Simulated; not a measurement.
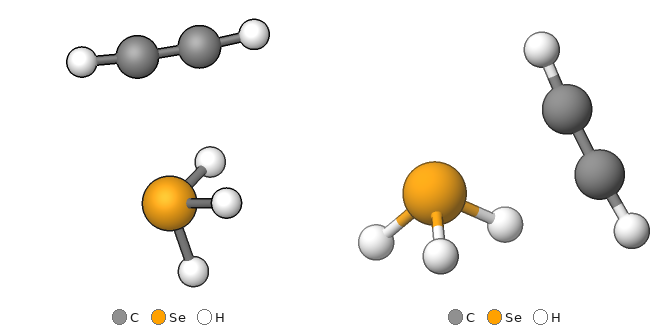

Both panels show the same species.

State: charge +1, singlet. Computed geometry: PBE0-D4/def2-TZVP optimisation. No frequency run is at hand to confirm it as a minimum.

> What is the molecular formula?

C₂H₅Se⁺, 8 atoms: 2 carbon, 5 hydrogen and 1 selenium. Judged by distances it falls into 2 fragments: C2H2, H3Se.

> How many bonds of each kind are drawn?

3 Se–H, 2 C–H, 1 C–C. Sticks follow a distance rule.

> How many atoms are distinct by symmetry?

7: 1 C, 1 C, 1 Se, 1 H, 2 H, 1 H, 1 H.

The PBE0-D4/def2-TZVP run behind this (8 atoms in its input) needed 29 s of wall time on 2 threads of Intel Xeon Platinum 8259CL. The host was shared, so the time is rough. The program was a development build.
